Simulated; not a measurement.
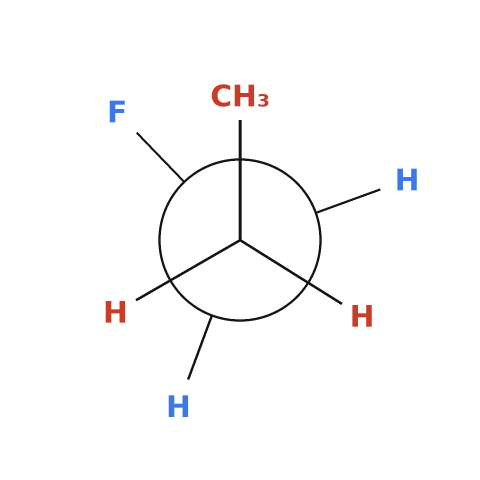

A Newman projection along the Si–Ge bond, silicon in front; angles are drawn as computed, but eclipsed bonds slightly apart. Computed geometry: PBE-D4/def2-SVP optimisation. No frequency run is at hand to confirm it as a minimum.

> Which molecule is it?

CH7FGeSi, C[SiH2][GeH2][F]

> What is the torsion angle from the front CH3 to the back F? The sign is positive where the front bond must turn clockwise to cover the back bond.

−44°, synclinal (gauche).

Timing: a run of the calculation behind this (11 atoms in its input) took 19 s on 4 threads of Arm Neoverse V2. The host was shared, so the time is rough. The program was a development build.
